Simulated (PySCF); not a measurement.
# C3H5FN2Si: NMR shielding calculation

- system: C3H5FN2Si, SMILES Fc1cncn1[SiH3]
- method: GIAO wB97X/pcSseg-1 NMR shielding, non-relativistic, gas phase (PySCF 2.14.0)

The run did not end well. The geometry comes from this level: GFN2-xTB.

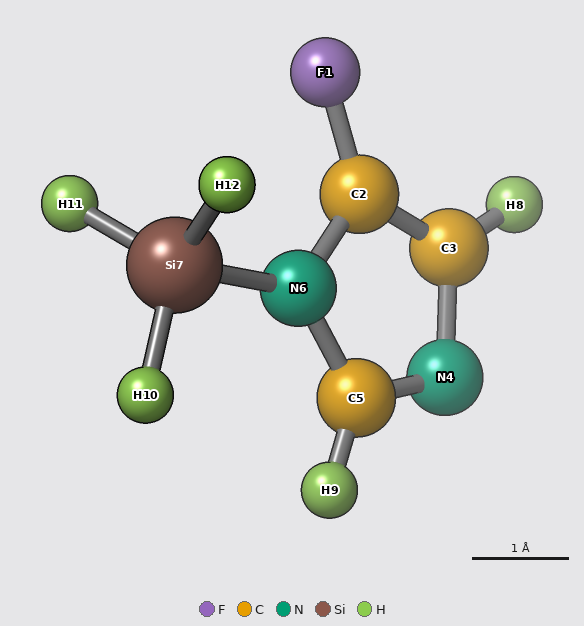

Figure 1. The structure (ball-and-stick view, seen at a tilt; atoms are numbered from 1 in the order of the input). Bond lengths as drawn: C–C 1.36 Å, C–F 1.34 Å, C–H 1.07 Å, C–N 1.30 to 1.37 Å, H–Si 1.46 Å and N–Si 1.76 Å.

Input file:
```
{"job": {"kind": "nmr", "xc": "wB97X", "basis": "pcSseg-1", "pop": false, "scf": {"max_cycle": 5}}, "charge": 0, "multiplicity": 1}
F     -0.435327     2.124895     0.246599
C     -0.809187     0.854237     0.068418
C     -2.035055     0.287034    -0.058378
N     -1.858993    -1.058721    -0.219608
C     -0.580579    -1.263273    -0.187243
N      0.146109    -0.119153    -0.010588
Si     1.885571     0.132315     0.099563
H     -3.007089     0.733407    -0.044623
H     -0.112617    -2.220823    -0.288056
H      2.419927    -1.216954    -0.045799
H      2.139419     0.721612     1.410611
H      2.249019     1.024739    -0.996923
```

The first line tells a small driver script what to run in PySCF; the rest is the geometry in Å.

Run on 1 CPU thread, shared host.

Run as:
```bash
OMP_NUM_THREADS=1 python <driver script> task.json out
```

Output:
```
final grid: 106000 points
cycle   1  E = -615.9334325856  dE =  1.585e+00  |g| = 6.405e-01  |ddm| = 3.233e+00
cycle   2  E = -615.9397213743  dE = -6.289e-03  |g| = 6.987e-01  |ddm| = 9.465e-01
cycle   3  E = -616.0271891223  dE = -8.747e-02  |g| = 7.172e-02  |ddm| = 4.748e-01
cycle   4  E = -616.0282044917  dE = -1.015e-03  |g| = 4.012e-02  |ddm| = 8.314e-02
cycle   5  E = -616.0285289628  dE = -3.245e-04  |g| = 1.002e-02  |ddm| = 3.878e-02
SCF not converged, last energy = -616.0285289628
```

Outcome:

- outcome: not converged
- total energy: −616.028529 hartree
- HOMO: −9.02 eV
- LUMO: 1.96 eV
- dipole moment: 3.55 D
- wall time: 5.8 s
- peak memory: 0.71 GiB

What went wrong:

Some settings of this run were drawn to be unusual or wrong. The run did not converge. At least one of its steps failed, so the values that rest on that step are not results.

Hardware used: one thread of Arm Neoverse V1. The machine was shared with other jobs.
